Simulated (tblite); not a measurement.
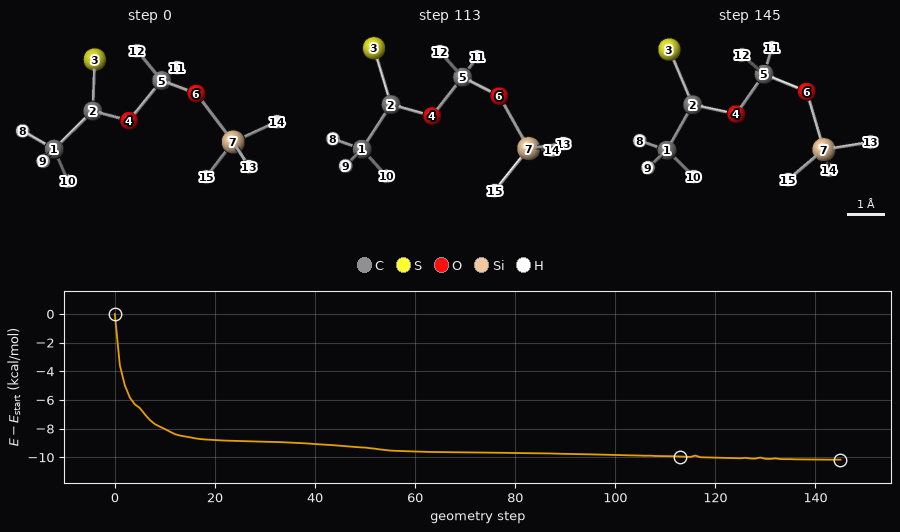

Frames of a relaxation of C3H8O2SSi, marked on the history of the run. The picture is a ball-and-stick view, seen at a tilt.

All numbers below come from tblite, GFN2-xTB geometry optimisation, gas phase. 

Describe the path.

Answer. After 145 geometry steps the energy has fallen by 10.2 kcal/mol. The largest move after the best rigid fit is that of H14, 1.96 Å. Largest moves by element: H 1.96 Å, S 1.09 Å, O 0.56 Å, C 0.39 Å, Si 0.33 Å. Some distances before and after: O6–Si7 1.713 → 1.638 Å, C2–O4 1.393 → 1.329 Å, C1–H9 1.119 → 1.090 Å, C5–O6 1.384 → 1.356 Å. Bond angles that change, for instance: C5–O6–Si7 113.5° → 125.7°, O6–Si7–H13 106.6° → 97.2°, H13–Si7–H14 108.2° → 114.0°. Groups turn about C5–O6 by about 60°, C1–C2 by about 40°, O6–Si7 by about 30°. From step 0 to 113: H14 moves most (1.21 Å), energy −9.94 kcal/mol. From step 113 to 145: H14 moves most (0.78 Å), energy −0.22 kcal/mol.

```csv
step,"E − E(0), kcal/mol"
0,0.00
1,-3.57
2,-4.97
3,-5.83
4,-6.30
5,-6.56
6,-7.00
7,-7.39
8,-7.68
9,-7.86
10,-8.02
17,-8.72
24,-8.85
31,-8.91
38,-9.02
46,-9.22
53,-9.44
60,-9.59
67,-9.63
74,-9.66
81,-9.70
88,-9.74
95,-9.79
102,-9.85
109,-9.91
117,-9.99
124,-10.05
131,-10.11
138,-10.14
145,-10.16
```
